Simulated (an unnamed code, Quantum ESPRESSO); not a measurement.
# 1T-SiS2, layer by layer, part 6 of 7

Aim: screening, gap and ionisation potential of 1T-SiS2 against the number of layers.

Quantum ESPRESSO 7.5; plane-wave DFT, RPBE, GBRV ultrasoft pseudopotentials made under PBE; geometry by the unnamed code with PAW datasets.

So far. Step 13 (Potential by pp.x, 2 layers): The slope in the vacuum is 0.100 eV/Å for an applied 0.10 V/Å, as it should be. Step 14 (Bands along a path, 2 layers: no field): Along this path the valence top lies between Γ and M and the conduction bottom at M.

## 16. Geometry from the unnamed code, 3 layers

Level of this step: plane-wave DFT, PBE-D3(BJ), unnamed-code PAW (unnamed code).

System of this step: 1T-SiS2, 3 layers, AA stacking. The cell holds 9 atoms: 6 S and 3 Si. Cell: a = 3.300 Å, b = 3.300 Å, c = 28.967 Å, α = 90.0°, β = 90.0°, γ = 120.0°. It derives from SiS2. Vacuum lies along c.

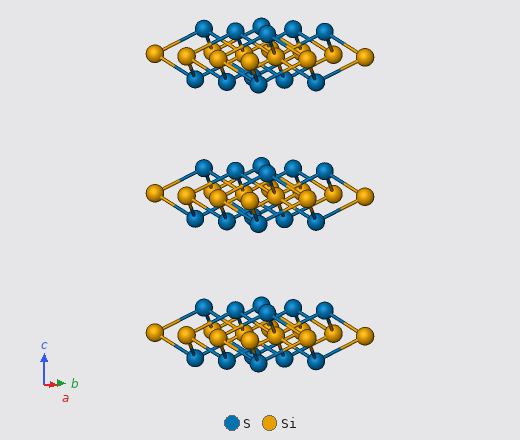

The cell of this step (sulfur blue, silicon orange). 3×2×1 cells are drawn. Some periodic images of atoms are drawn too.

input.yaml reads:

```yaml
crystal:
  lattice:
    - [3.3, 0.0, 0.0]
    - [-1.65, 2.8578838325, 0.0]
    - [0.0, 0.0, 28.966563146]
  atoms:
    - { symbol: S, position: [0.6666666667, 0.3333333333, 0.2934417852] }
    - { symbol: Si, position: [0.0, 0.0, 0.3243197042] }
    - { symbol: S, position: [0.3333333333, 0.6666666667, 0.3551976232] }
    - { symbol: S, position: [0.6666666667, 0.3333333333, 0.469122081] }
    - { symbol: Si, position: [0.0, 0.0, 0.5] }
    - { symbol: S, position: [0.3333333333, 0.6666666667, 0.530877919] }
    - { symbol: S, position: [0.6666666667, 0.3333333333, 0.6448023768] }
    - { symbol: Si, position: [0.0, 0.0, 0.6756802958] }
    - { symbol: S, position: [0.3333333333, 0.6666666667, 0.7065582148] }
kpoints:
  mp_grid: { grid: [12, 12, 1] }
hamiltonian:
  xc: pbe
  dispersion: d3bj
scf:
  occupations: { method: fermi_dirac, width: 0.05 }
  convergence: { dr2_threshold: 1.0e-08 }
efield:
  axis: 3
  dipole_correction: true
  ramp_position: 0.97
  ramp_width: 0.04
relax:
  f_tol: 0.01
  cell: { fix: [c, alpha, beta] }
output:
  write_potential: true
  write_density: true
  volumetric_format: npy
```

Run with:

```console
dft run input.yaml --threads 4 --pin off --max-ram 8192MiB --backend cpu --events-out ev --progress --plain --runs-dir out
```

Numbers of over 12 decimals in the logs are rounded to 6 here.

What it wrote:

```text
[...]
Crystal: 9 atoms, lattice volume = 273.184 Å³
Basis set: ecut = 420 eV, 5425 PW (Γ), exchange–correlation on 48×48×400 points (8 copies of the dense FFT grid, shifted against one another)
Bands: 33, of which v1, the nominal top of the filled ones, is band 24 counted from 1 (23 counted from 0)
Symmetry: 6 space group operations
k-points: 19 of 144 (time reversal used)
[...]
SCF iter   1: F=—  HF=-7319.036133 eV  |F-HF|=—  |Δ(HF+E_count)|=         —  Δρ=3.34e-3  dr2=1.83e-2  ethr=1.77e-3  p=0.000 e·Å  D=2.88e-4 V/Å  ΔV_dip=-0.01 eV  dr2_dipole=1.17e-6  V_vac-E_F(+/−)=4.82/4.83 eV  ⟨swp⟩=10.9  Hψ=4577  notcnv=0  defer=11
[...]
SCF iter   8: F=-7319.025250 eV  HF=-7319.025250 eV  |F-HF|=9.44e-9  |Δ(HF+E_count)|=   2.36e-8  Δρ=8.28e-7  dr2=8.09e-9  ethr=2.08e-11  p=-0.000 e·Å  D=-8.82e-6 V/Å  ΔV_dip=0.00 eV  dr2_dipole=3.38e-9  V_vac-E_F(+/−)=4.77/4.77 eV  ⟨swp⟩=11.1  Hψ=4857  notcnv=0
SCF 1 converged in 8 iterations: F = -7319.025250 eV  dr2 = 8.09e-9
[...]
relax step   1: F+E_penalty+E_count = -7319.02525030 eV  Δ(F+E_penalty+E_count) = +0.000e0 eV  max|allowed force component| = 6.351e0 eV/Å  Δτ_max = 0.0000 Å  P = +21.410 GPa  Ω = 273.184 Å³  fix = [c, alpha, beta]  reactions: c +19.540 GPa  (8 SCF iters, accepted)
Crystal: 9 atoms, lattice volume = 280.633 Å³
Basis set: ecut = 420 eV, 5569 PW (Γ), exchange–correlation on 48×48×400 points (8 copies of the dense FFT grid, shifted against one another)
[...]
SCF iter   9: F=-7325.098978 eV  HF=-7325.098978 eV  |F-HF|=2.53e-9  |Δ(HF+E_count)|=   3.54e-9  Δρ=6.81e-7  dr2=3.63e-9  ethr=2.08e-11  p=0.000 e·Å  D=2.06e-8 V/Å  ΔV_dip=-0.00 eV  dr2_dipole=7.35e-12  V_vac-E_F(+/−)=5.47/5.47 eV  ⟨swp⟩=10.5  Hψ=4699  notcnv=0
SCF 2 converged in 9 iterations: F = -7325.098978 eV  dr2 = 3.63e-9
[...]
relax step   2: F+E_penalty+E_count = -7325.09897776 eV  Δ(F+E_penalty+E_count) = -6.074e0 eV  max|allowed force component| = 3.332e0 eV/Å  Δτ_max = 0.1948 Å  P = +7.728 GPa  Ω = 280.633 Å³  energy of the carried Pulay correction = -4.795e-4 eV  fix = [c, alpha, beta]  reactions: c +12.706 GPa  (9 SCF iters, accepted)
Crystal: 9 atoms, lattice volume = 272.144 Å³
[...]
SCF iter   9: F=-7327.150136 eV  HF=-7327.150136 eV  |F-HF|=5.78e-9  |Δ(HF+E_count)|=   3.02e-9  Δρ=8.21e-7  dr2=5.17e-9  ethr=2.08e-11  p=-0.000 e·Å  D=-6.15e-6 V/Å  ΔV_dip=0.00 eV  dr2_dipole=2.73e-9  V_vac-E_F(+/−)=5.50/5.50 eV  ⟨swp⟩=10.2  Hψ=4473  notcnv=0
SCF 3 converged in 9 iterations: F = -7327.150136 eV  dr2 = 5.17e-9
[...]
relax step   3: F+E_penalty+E_count = -7327.15013606 eV  Δ(F+E_penalty+E_count) = -2.051e0 eV  max|allowed force component| = 7.949e-1 eV/Å  Δτ_max = 0.1944 Å  P = +2.178 GPa  Ω = 272.144 Å³  energy of the carried Pulay correction = +6.803e-5 eV  fix = [c, alpha, beta]  reactions: c +5.183 GPa  (9 SCF iters, accepted)
[...]
relax step   4: F+E_penalty+E_count = -7327.33236584 eV  Δ(F+E_penalty+E_count) = -1.822e-1 eV  max|allowed force component| = 1.686e-1 eV/Å  Δτ_max = 0.1946 Å  P = +0.819 GPa  Ω = 269.478 Å³  energy of the carried Pulay correction = +2.435e-4 eV  fix = [c, alpha, beta]  reactions: c +2.036 GPa  (10 SCF iters, accepted)
[...]
relax step   5: F+E_penalty+E_count = -7327.43144148 eV  Δ(F+E_penalty+E_count) = -9.908e-2 eV  max|allowed force component| = 9.025e-2 eV/Å  Δτ_max = 0.1927 Å  P = +0.287 GPa  Ω = 270.307 Å³  energy of the carried Pulay correction = +1.887e-4 eV  fix = [c, alpha, beta]  reactions: c +1.327 GPa  (9 SCF iters, accepted)
[...]
relax step   6: F+E_penalty+E_count = -7327.47708545 eV  Δ(F+E_penalty+E_count) = -4.564e-2 eV  max|allowed force component| = 6.494e-2 eV/Å  Δτ_max = 0.2000 Å  P = +0.098 GPa  Ω = 268.186 Å³  energy of the carried Pulay correction = +3.292e-4 eV  fix = [c, alpha, beta]  reactions: c +0.232 GPa  (9 SCF iters, accepted)
[...]
relax step   7: F+E_penalty+E_count = -7327.48414207 eV  Δ(F+E_penalty+E_count) = -7.057e-3 eV  max|allowed force component| = 2.064e-2 eV/Å  Δτ_max = 0.0836 Å  P = +0.054 GPa  Ω = 268.268 Å³  energy of the carried Pulay correction = +3.237e-4 eV  fix = [c, alpha, beta]  reactions: c +0.156 GPa  (9 SCF iters, accepted)
[...]
relax step   8: F+E_penalty+E_count = -7327.48533188 eV  Δ(F+E_penalty+E_count) = -1.190e-3 eV  max|allowed force component| = 4.342e-3 eV/Å  Δτ_max = 0.0445 Å  P = +0.008 GPa  Ω = 268.159 Å³  energy of the carried Pulay correction = +3.310e-4 eV  fix = [c, alpha, beta]  reactions: c +0.017 GPa  (9 SCF iters, accepted)
[...]
relax step   9: F+E_penalty+E_count = -7327.48540118 eV  Δ(F+E_penalty+E_count) = -6.930e-5 eV  max|allowed force component| = 1.261e-3 eV/Å  Δτ_max = 0.0128 Å  P = -0.001 GPa  Ω = 268.153 Å³  energy of the carried Pulay correction = +3.314e-4 eV  fix = [c, alpha, beta]  reactions: c -0.005 GPa  (6 SCF iters, accepted)
[...]
SCF iter   3: F=-7327.485199 eV  HF=-7327.485199 eV  |F-HF|=4.14e-9  |Δ(HF+E_count)|=   2.11e-8  Δρ=1.33e-6  dr2=1.49e-9  ethr=1.05e-11  p=0.000 e·Å  D=9.79e-7 V/Å  ΔV_dip=-0.00 eV  dr2_dipole=3.76e-11  V_vac-E_F(+/−)=5.68/5.68 eV  ⟨swp⟩=6.8  Hψ=4135  notcnv=0
SCF 10 converged in 3 iterations: F = -7327.485199 eV  dr2 = 1.49e-9
relax step  10: F+E_penalty+E_count = -7327.48519890 eV  Δ(F+E_penalty+E_count) = +2.023e-4 eV  max|allowed force component| = 1.296e-3 eV/Å  Δτ_max = 0.0000 Å  P = -0.005 GPa  Ω = 268.153 Å³  fix = [c, alpha, beta]  reactions: c -0.009 GPa  stress off target by 3.66e-3 GPa on what of the cell is left free  SCF on the basis re-selected at this cell (its energy is not comparable with the rows above)  (3 SCF iters)
[...]
SCF converged after 3 iterations
Free energy (F): -7327.485199 eV
[...]
Internal energy: -7327.485199 eV  (E = F + TS)
E sigma→0 (E₀):  -7327.485199 eV
Entropy (-TS):   -0.000000 eV (-0.000 meV/atom)
Fermi energy:    1.964131 eV
Dipole field:    D = -0.000006 V/Å  (p = -0.000009 e·Å, saw-weighted, corrected)
Work function:   Φ+ = 5.6793 eV   Φ− = 5.6792 eV
[...]
--- Forces (eV/Å), atoms counted from 1 ---
  atom   1  S      0.00000000    -0.00000000    -0.00083860
  atom   2  Si    -0.00000000     0.00000000     0.00126145
  atom   3  S      0.00000000     0.00000000    -0.00073372
  atom   4  S      0.00000000    -0.00000000     0.00018207
  atom   5  Si     0.00000000     0.00000000    -0.00001141
  atom   6  S      0.00000000     0.00000000    -0.00035929
  atom   7  S      0.00000000    -0.00000000     0.00097490
  atom   8  Si     0.00000000    -0.00000000    -0.00129519
  atom   9  S      0.00000000     0.00000000     0.00082436
  max |Σ_I F_I| component: 4.56e-6 eV/Å
--- Stress (GPa, compression-positive) ---
       -0.003657       0.000000       0.000000
        0.000000      -0.003657       0.000000
        0.000000       0.000000      -0.008675
  P = ⅓ Tr σ = -0.0053 GPa (-0.053 kbar)
--- Band table (eV; the first three rows and the last of 19) ---
  k-point 0: bands = [... 20 lower, 0.8849, 0.8849, 0.8868, 0.8868, 5.1795, 5.3753, 5.5678, 5.8518, ... 5 higher]
  k-point 1: bands = [... 20 lower, 0.9022, 1.1552, 1.1908, 1.2073, 5.5057, 5.5310, 5.5702, 6.2316, ... 5 higher]
  k-point 2: bands = [... 20 lower, 0.8882, 1.1738, 1.2266, 1.2606, 4.8433, 4.9532, 5.0460, 6.7864, ... 5 higher]
  k-point 18: bands = [... 20 lower, 0.0934, 0.0934, 0.3961, 0.3961, 3.9377, 4.3306, 4.7513, 7.1936, ... 5 higher]
--- Relaxed structure (9 steps of the walk, 9 accepted, 1 SCFs on fresh bases) ---
[...]
cell:  # Å, volume = 268.1531 Å³
    - [3.269472, 0, 0]
    - [-1.634736, 2.831446, 0]
    - [0, 0, 28.966563146]
  atoms:
    - { symbol: S, position: [0.666667, 0.333333, 0.255334] }
    - { symbol: Si, position: [-1.945001171841549e-17, -8.713964598144704e-18, 0.301088] }
    - { symbol: S, position: [0.333333, 0.666667, 0.346770] }
    - { symbol: S, position: [0.666667, 0.333333, 0.454335] }
    - { symbol: Si, position: [0, 0, 0.500006] }
    - { symbol: S, position: [0.333333, 0.666667, 0.545677] }
    - { symbol: S, position: [0.666667, 0.333333, 0.653223] }
    - { symbol: Si, position: [1.9444988027225732e-17, 8.711713891676588e-18, 0.698906] }
    - { symbol: S, position: [0.333333, 0.666667, 0.744660] }
```

It took 40 s on 4 threads of Arm Neoverse V2, shared host; peak memory 0.59 GiB.

The steps of the relaxation:

```tsv
step	energy less that of the first step (eV)	largest force component (eV/Å)	pressure (GPa)	volume (Å³)
1	0.0000	6.3512	21.41	273.18
2	-6.0737	3.3322	7.73	280.63
3	-8.1249	0.7949	2.18	272.14
4	-8.3071	0.1686	0.82	269.48
5	-8.4062	0.0902	0.29	270.31
6	-8.4518	0.0649	0.10	268.19
7	-8.4589	0.0206	0.05	268.27
8	-8.4601	0.0043	0.01	268.16
9	-8.4602	0.0013	0.00	268.15
10*	-8.4599	0.0013	-0.01	268.15
```

Relaxation steps marked * repeat the geometry before them on a plane-wave basis chosen anew for their cell, so energy and pressure can jump there.

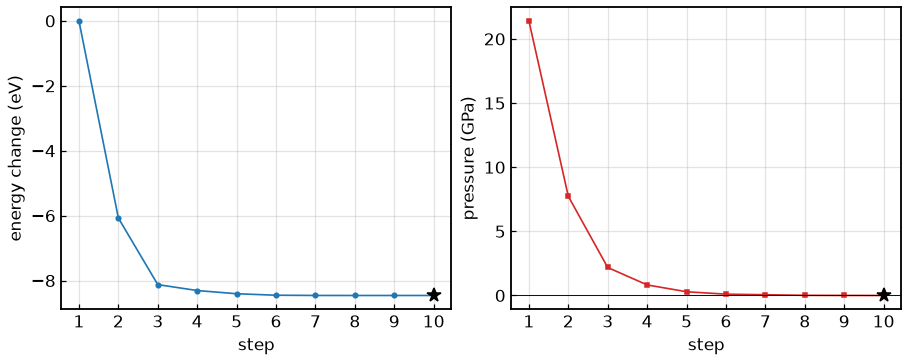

Energy and pressure along the relaxation. Stars mark steps on a basis chosen anew.

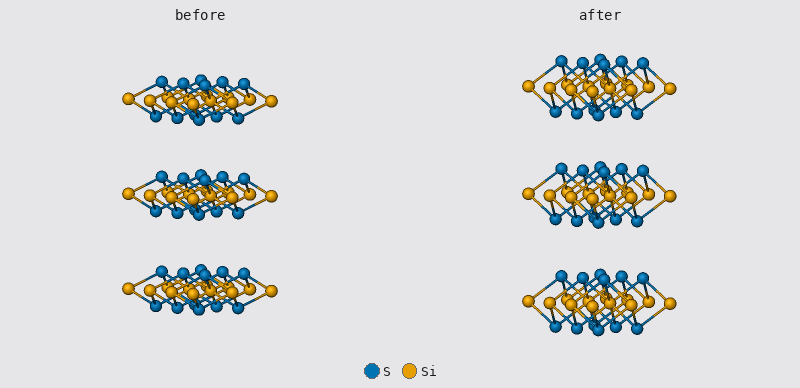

The structure before and after the relaxation, drawn at the same scale.

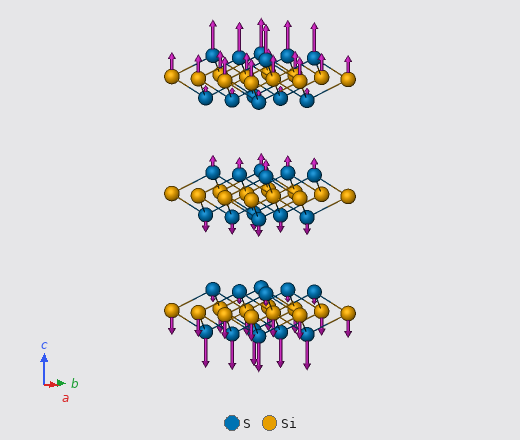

Displacements in the relaxation, exaggerated, measured against the changing cell; the longest in the cell stands for 1.10 Å. 3×2×1 cells are drawn. Some periodic images of atoms are drawn too.

```tsv
cell as run	before	after	change
a (Å)	3.300	3.269	-0.9 %
b (Å)	3.300	3.269	-0.9 %
```

The atoms that moved most (Å, along periodic axes as changes of fractional coordinates times the final cell, across vacuum about the mean position):

```tsv
atom	dx	dy	dz	length
S1	0.000	0.000	-1.104	1.104
S9	0.000	0.000	1.104	1.104
Si2	0.000	0.000	-0.673	0.673
Si8	0.000	0.000	0.673	0.673
S6	0.000	0.000	0.429	0.429
S4	0.000	0.000	-0.428	0.428
S3	0.000	0.000	-0.244	0.244
S7	0.000	0.000	0.244	0.244
```

Numbers from this step:

* free energy: -7327.4852 eV
* Fermi energy: 1.964 eV
* gap by band count: 1.368 eV
* dipole along the normal: -9.11e-6 e·Å
* vacuum level at the upper face over a Fermi level inside the gap: 5.679 eV
* vacuum level at the lower face over a Fermi level inside the gap: 5.679 eV

## 17. Self-consistent run, 3 layers: no field

Level of this step: plane-wave DFT, RPBE, GBRV ultrasoft pseudopotentials made under PBE (Quantum ESPRESSO 7.5). input_dft overrides the functional of the files.

n3.f0.in reads:

```
&control
  prefix = 'n3.f0'
  outdir = './out'
  pseudo_dir = './pseudo'
  calculation = 'scf'
  tprnfor = .true.
  tefield = .true.
  dipfield = .true.
/
&system
  ibrav = 0
  nat = 9
  ntyp = 2
  ecutwfc = 40
  ecutrho = 200
  input_dft = 'rpbe'
  occupations = 'smearing'
  smearing = 'fd'
  degauss = 0.004
  edir = 3
  emaxpos = 0.97
  eopreg = 0.04
  eamp = 0.0
  nbnd = 28
/
&electrons
  conv_thr = 1e-09
  mixing_beta = 0.4
  electron_maxstep = 120
  mixing_mode = 'plain'
/
ATOMIC_SPECIES
  S   32.0600  s_pbe_v1.4.uspp.F.UPF
  Si  28.0850  si_pbe_v1.uspp.F.UPF
CELL_PARAMETERS angstrom
  3.26947207977133 -0.00000000000000 0.00000000000000
  -1.63473603988567 2.83144587804592 -0.00000000000000
  0.00000000000000 -0.00000000000000 28.96656314600000
ATOMIC_POSITIONS crystal
  S   0.666666666667 0.333333333333 0.255333659972
  Si  -0.000000000000 -0.000000000000 0.301088355796
  S   0.333333333333 0.666666666667 0.346770447002
  S   0.666666666667 0.333333333333 0.454335280470
  Si  0.000000000000 0.000000000000 0.500006028480
  S   0.333333333333 0.666666666667 0.545676820956
  S   0.666666666667 0.333333333333 0.653223404258
  Si  0.000000000000 0.000000000000 0.698905643842
  S   0.333333333333 0.666666666667 0.744660359223
K_POINTS automatic
  12 12 1 0 0 0
```

Run with:

```console
OMP_NUM_THREADS=1 mpirun -n 4 pw.x -nk 4 -in n3.f0.in > n3.f0.out
```

What it wrote:

```text
[banner, memory and clock lines left out]
Program PWSCF v.7.5 starts
[...]
number of electrons       =        48.00
     number of Kohn-Sham states=           28
     kinetic-energy cutoff     =      40.0000  Ry
     charge density cutoff     =     200.0000  Ry
[...]
number of k points=    74  Fermi-Dirac smearing, width (Ry)=  0.0040
[...]
Dense  grid:    86191 G-vectors     FFT dimensions: (  27,  27, 250)
[...]
negative rho (up, down):  4.404E-04 0.000E+00
[...]
Starting wfcs are   36 randomized atomic wfcs
[...]
negative rho (up, down):  4.178E-04 0.000E+00
[...]
estimated scf accuracy    <       0.22739561 Ry
[...]
negative rho (up, down):  4.263E-04 0.000E+00
[...]
estimated scf accuracy    <       0.04433944 Ry
[...]
negative rho (up, down):  4.358E-04 0.000E+00
[...]
estimated scf accuracy    <       0.00500110 Ry
[...]
negative rho (up, down):  4.432E-04 0.000E+00
[...]
estimated scf accuracy    <       0.00121180 Ry
[...]
negative rho (up, down):  4.444E-04 0.000E+00
[...]
estimated scf accuracy    <       0.00015611 Ry
[...]
negative rho (up, down):  4.451E-04 0.000E+00
[...]
estimated scf accuracy    <       0.00003416 Ry
[...]
negative rho (up, down):  4.456E-04 0.000E+00
[...]
estimated scf accuracy    <       0.00001614 Ry
[...]
negative rho (up, down):  4.459E-04 0.000E+00
[...]
estimated scf accuracy    <       0.00000379 Ry
[...]
negative rho (up, down):  4.460E-04 0.000E+00
[...]
estimated scf accuracy    <       0.00000104 Ry
[...]
negative rho (up, down):  4.461E-04 0.000E+00
[...]
estimated scf accuracy    <       0.00000010 Ry
[...]
negative rho (up, down):  4.461E-04 0.000E+00
[...]
estimated scf accuracy    <       0.00000003 Ry
[...]
negative rho (up, down):  4.461E-04 0.000E+00
[...]
estimated scf accuracy    <       0.00000003 Ry
[...]
negative rho (up, down):  4.462E-04 0.000E+00
[...]
Total length         52.5493 bohr
[...]
estimated scf accuracy    <          1.5E-09 Ry
[...]
negative rho (up, down):  4.462E-04 0.000E+00
[...]
Computed dipole along edir(3) :
        Dipole                0.0000 Ry au,          0.0000 Debye
        Dipole field          0.0000 Ry au,
        Potential amp.       -0.0000 Ry
        Total length         52.5493 bohr
[...]
the Fermi energy is     2.0506 ev
!    total energy              =    -173.90796265 Ry
     estimated scf accuracy    <          7.9E-10 Ry
     smearing contrib. (-TS)   =      -0.00000003 Ry
     internal energy E=F+TS    =    -173.90796262 Ry
[...]
one-electron contribution =   -1385.51747505 Ry
     hartree contribution      =     709.03222000 Ry
     xc contribution           =     -64.32529171 Ry
     ewald contribution        =     566.90258414 Ry
     electric field correction =       0.00000000 Ry
     convergence has been achieved in  14 iterations
     negative rho (up, down):  4.462E-04 0.000E+00
[...]
Total force =     0.010316     Total SCF correction =     0.000054
[...]
```

This step gave:

- free energy: -2366.1384 eV
- Fermi energy: 2.051 eV
- dipole along the normal: 0 e·Å
- valence top, on the run's zero: 1.308 eV
- conduction bottom, on the run's zero: 2.750 eV
- gap by band count: 1.442 eV

## 18. Potential by pp.x, 3 layers

n3.f0.pot.in reads:

```
&inputpp
  prefix = 'n3.f0'
  outdir = './out'
  filplot = 'n3.f0.pot.dat'
  plot_num = 11
/
```

Run with:

```console
OMP_NUM_THREADS=1 mpirun -n 4 pp.x -in n3.f0.pot.in > n3.f0.pot.out
```

Numbers from this step:

```
slope of the potential above                                          : 3.00e-5 eV/Å
upper vacuum line continued to the top atoms, over the valence top    : 6.320 eV
slope of the potential below                                          : -3.09e-5 eV/Å
lower vacuum line continued to the bottom atoms, over the valence top : 6.320 eV
vacuum level at the upper face over the valence top of the mesh       : 6.320 eV
vacuum level at the lower face over the valence top of the mesh       : 6.320 eV
```

## 19. Ground state, 3 layers: field 0.1 V/Å

n3.f1.in, as its differences from the input of step 17:

```diff
@@ -1,3 +1,3 @@
 &control
-  prefix = 'n3.f0'
+  prefix = 'n3.f1'
   outdir = './out'
@@ -22,3 +22,3 @@
   eopreg = 0.04
-  eamp = 0.0
+  eamp = 0.00194469
   nbnd = 28
@@ -30,2 +30,3 @@
   mixing_mode = 'plain'
+  startingpot = 'file'
 /
```

Run with:

```console
cp -r out/n3.f0.save out/n3.f1.save
OMP_NUM_THREADS=1 mpirun -n 4 pw.x -nk 4 -in n3.f1.in > n3.f1.out
```

What it wrote:

```text
[banner, memory and clock lines left out]
Program PWSCF v.7.5 starts
[...]
number of electrons       =        48.00
     number of Kohn-Sham states=           28
     kinetic-energy cutoff     =      40.0000  Ry
     charge density cutoff     =     200.0000  Ry
[...]
number of k points=    74  Fermi-Dirac smearing, width (Ry)=  0.0040
[...]
Dense  grid:    86191 G-vectors     FFT dimensions: (  27,  27, 250)
[...]
The initial density is read from file :
[...]
negative rho (up, down):  4.462E-04 0.000E+00
[...]
Starting wfcs are   36 randomized atomic wfcs
[...]
negative rho (up, down):  4.460E-04 0.000E+00
[...]
estimated scf accuracy    <       0.01456079 Ry
[...]
negative rho (up, down):  4.483E-04 0.000E+00
[...]
estimated scf accuracy    <       0.30648035 Ry
[...]
negative rho (up, down):  4.479E-04 0.000E+00
[...]
estimated scf accuracy    <       0.00205634 Ry
[...]
negative rho (up, down):  4.473E-04 0.000E+00
[...]
estimated scf accuracy    <       0.00100725 Ry
[...]
negative rho (up, down):  4.471E-04 0.000E+00
[...]
estimated scf accuracy    <       0.00072706 Ry
[...]
negative rho (up, down):  4.468E-04 0.000E+00
[...]
estimated scf accuracy    <       0.00031927 Ry
[...]
negative rho (up, down):  4.466E-04 0.000E+00
[...]
estimated scf accuracy    <       0.00021905 Ry
[...]
negative rho (up, down):  4.466E-04 0.000E+00
[...]
estimated scf accuracy    <       0.00007808 Ry
[...]
negative rho (up, down):  4.464E-04 0.000E+00
[...]
estimated scf accuracy    <       0.00003446 Ry
[...]
negative rho (up, down):  4.463E-04 0.000E+00
[...]
estimated scf accuracy    <       0.00001266 Ry
[...]
negative rho (up, down):  4.463E-04 0.000E+00
[...]
estimated scf accuracy    <       0.00000014 Ry
[...]
negative rho (up, down):  4.461E-04 0.000E+00
[...]
estimated scf accuracy    <       0.00000031 Ry
[...]
negative rho (up, down):  4.461E-04 0.000E+00
[...]
estimated scf accuracy    <       0.00000014 Ry
[...]
negative rho (up, down):  4.460E-04 0.000E+00
[...]
estimated scf accuracy    <       0.00000001 Ry
[...]
negative rho (up, down):  4.460E-04 0.000E+00
[...]
estimated scf accuracy    <          7.6E-09 Ry
[...]
negative rho (up, down):  4.460E-04 0.000E+00
[...]
Computed dipole along edir(3) :
        Dipole                0.1333 Ry au,          0.3389 Debye
        Dipole field          0.0009 Ry au,
        E field amplitude [Ha a.u.]:  1.9447E-03
        Potential amp.        0.1071 Ry
        Total length         52.5493 bohr
[...]
the Fermi energy is     2.0666 ev
!    total energy              =    -173.90822173 Ry
     estimated scf accuracy    <          5.0E-10 Ry
     smearing contrib. (-TS)   =      -0.00000009 Ry
     internal energy E=F+TS    =    -173.90822164 Ry
[...]
one-electron contribution =   -1385.51619515 Ry
     hartree contribution      =     709.03104270 Ry
     xc contribution           =     -64.32525822 Ry
     ewald contribution        =     566.90258414 Ry
     electric field correction =      -0.00039510 Ry
     convergence has been achieved in  16 iterations
     negative rho (up, down):  4.460E-04 0.000E+00
[...]
Total force =     0.010595     Total SCF correction =     0.000075
[...]
```

This step gave:

- free energy: -2366.1419 eV
- Fermi energy: 2.067 eV
- dipole along the normal: 0.07056 e·Å
- valence top, on the run's zero: 1.413 eV
- conduction bottom, on the run's zero: 2.664 eV
- gap by band count: 1.251 eV

## 20. Electrostatic potential, 3 layers

n3.f1.pot.in reads:

```
&inputpp
  prefix = 'n3.f1'
  outdir = './out'
  filplot = 'n3.f1.pot.dat'
  plot_num = 11
/
```

Run with:

```console
OMP_NUM_THREADS=1 mpirun -n 4 pp.x -in n3.f1.pot.in > n3.f1.pot.out
```

This step gave:

| Item | Value |
| --- | --- |
| slope of the potential above | 0.1000 eV/Å |
| upper vacuum line continued to the top atoms, over the valence top | 6.249 eV |
| slope of the potential below | 0.09996 eV/Å |
| lower vacuum line continued to the bottom atoms, over the valence top | 6.210 eV |

The slope in the vacuum is 0.100 eV/Å for an applied 0.10 V/Å, as it should be.

(Part 6 of 7 ends here.)

[Logs are printed without paths, hosts, clocks, repeated set-up lines and the standing remarks that a program may print on its own settings, such as how far it seeks lower states.]

[Hosts, paths, dates, database ids (printed as entryN), source tags and the programs' standing remarks are cut or masked in the printed files.]

[Maps of the electrostatic potential energy from the unnamed code leave out the sawtooth potential of an applied field or a dipole correction, so their vacuum need not be flat; planar profiles and work functions include it.]
